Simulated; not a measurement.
Cl2H2OZn

```xyz
6

Zn    0.8537    0.2759   -0.1215
O    -0.0957    0.1786    1.7563
H    -0.8478   -0.3973    1.9582
Cl   -0.6272   -0.2621   -1.5705
Cl    2.8172    0.7661    0.6153
H     0.5383    0.1300    2.4891
```

Method: RKS B3LYP-D4/def2-SVP.

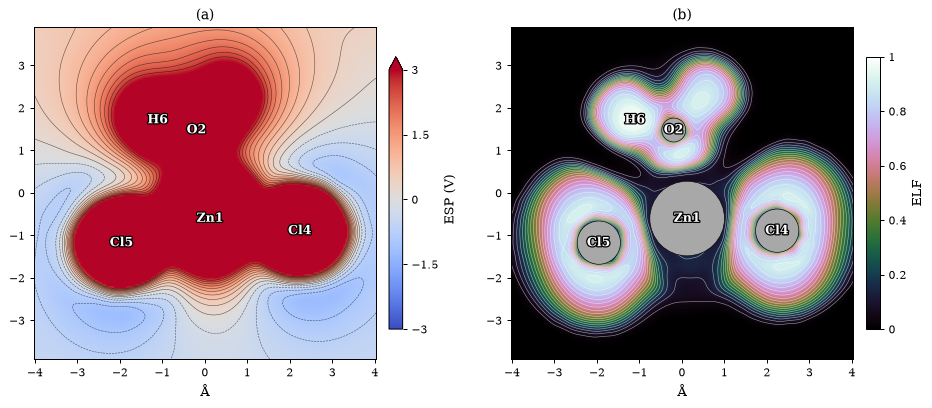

Figure 1. (a) molecular electrostatic potential; (b) ELF on the plane of atoms O2, Zn1 and Cl5. Grey discs cover the atomic cores in the ELF map.

Question: What does the map show?

Answer: Atoms in the plane: Zn, O, Cl and H.
Zn–O (2.11 Å): the ELF peaks at about 0.90 in the valence shell of O, 0.6 Å from its nucleus, and is about 0.10 at the midpoint.
Zn–Cl (2.14 Å): the ELF peaks at about 0.80 in the valence shell of Cl, 0.8 Å from its nucleus, and is about 0.45 at the midpoint.
O–H (0.97 Å): the ELF climbs to about 1 towards the hydrogen, as it does in any bond to H; a covalent bond by its length.
The ELF also peaks beside Cl5 and Cl4, away from the bonds: lone-pair regions.
In this plane, outside the dense part of the molecule, the potential is most negative (−1.2 V) near Cl4.

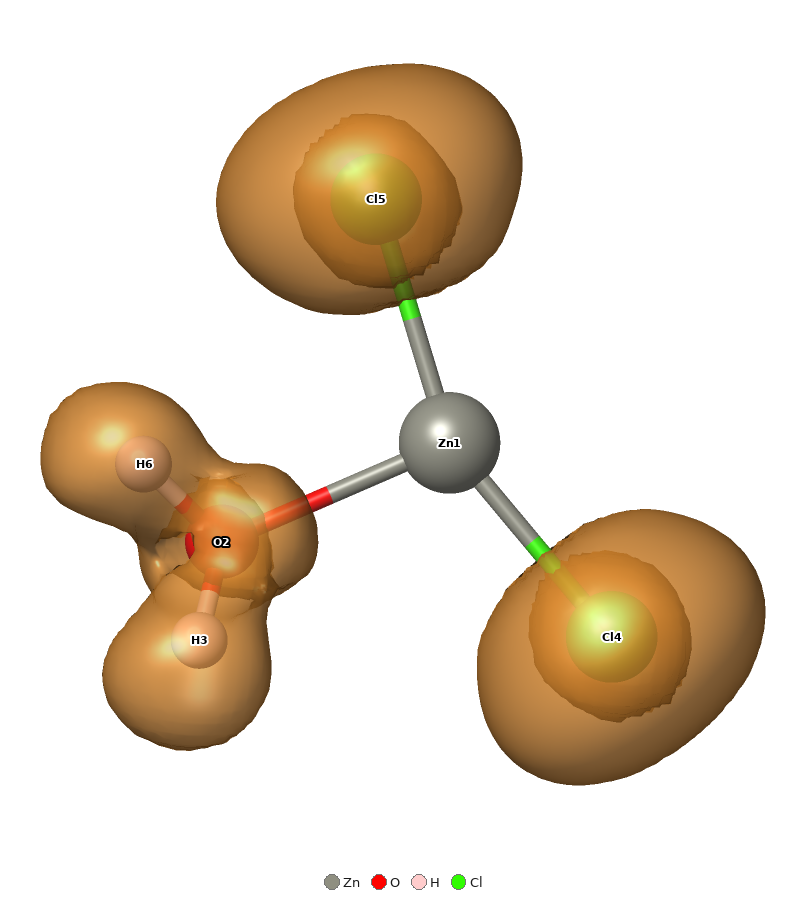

Figure 2. Isosurface of the electron localisation function at 0.75 (orange), seen across its widest extent. Core shells and regions of very low density are left out.

Question: Where are the electrons localised?

Answer: The surface consists of two regions wrapped around Cl (the valence shell of each) and one joined region spread over several atoms (H, O), in which their bonds and any lone pairs are merged.

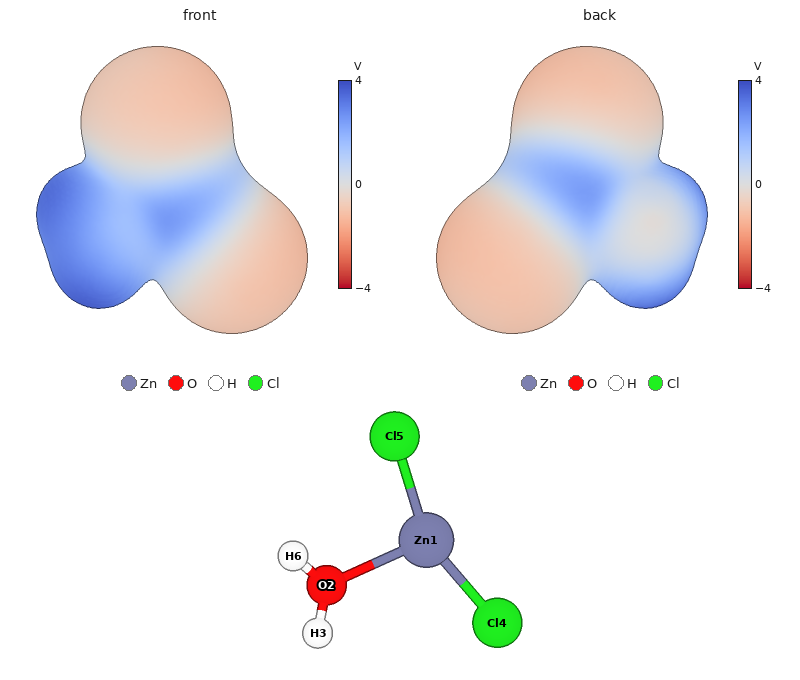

Figure 3. The electrostatic potential painted on the density surface at 0.002 e/bohr³, seen from the front and from behind; red is negative and blue positive. The bare structure is drawn below in the same view.

Question: Which sites attract a positive test charge, and which a negative one?

Answer: A positive charge is drawn to the negative regions and a negative charge to the positive ones. The most negative region (about −1.2 V, or −28 kcal/mol for a unit charge) lies over Cl4 and Cl5, the most positive (about +3.5 V, or +81 kcal/mol for a unit charge) over H3.

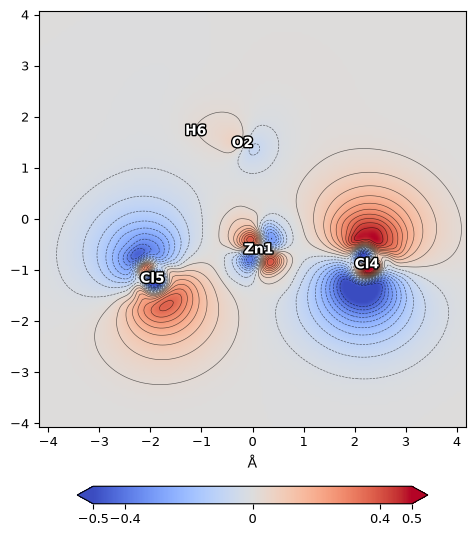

Figure 4. The HOMO−1 on the plane of atoms O2, Zn1 and Cl5 (values in Å⁻³ᐟ²; the overall sign is arbitrary).

Question: Where does this orbital lie, and at what energy?

Answer: By Hirshfeld shares it lies mainly on Cl4 (about 60 %) and Cl5 (about 35 %). Its energy is −7.60 eV.

The B3LYP-D4/def2-SVP relaxation behind this (6 atoms in its input) took 20 s on 2 threads of AMD EPYC 9B45 (Zen 5), with a peak memory of 0.22 GiB. The command was `dft run input.yaml --threads 2 --pin off --max-ram 3072MiB --backend cpu --events-out ev --progress --plain --runs-dir out`. The host was shared with other jobs. The program was a development build.
